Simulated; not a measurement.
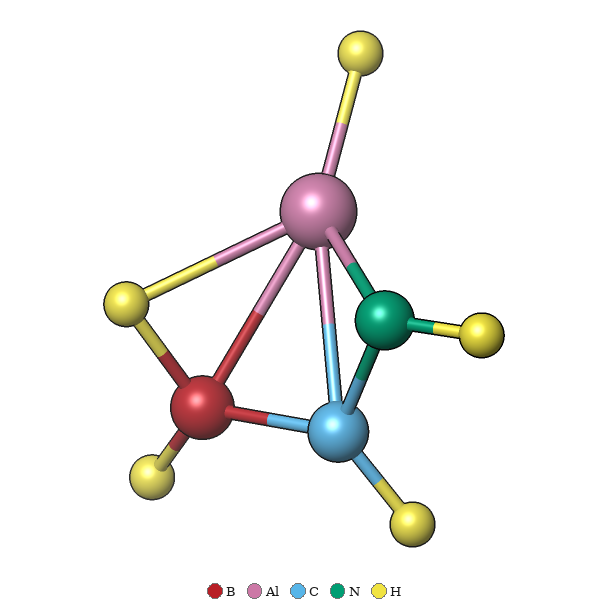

Computed geometry: PBE0-D4/def2-TZVP optimisation. No frequency run is at hand to confirm it as a minimum. Method: RKS PBE0-D4/def2-TZVPP.

### What is the HOMO–LUMO gap?

4.80 eV.

### What is the dispersion correction?

−13.4 kJ/mol.

### Estimate the HOMO energy (Kohn–Sham orbital).

−5.70 eV.

The PBE0-D4/def2-TZVPP run behind this (9 atoms in its input) took 1.3 s of wall time on 2 threads of AMD EPYC 9R45. The host was shared, and the program was a development build.
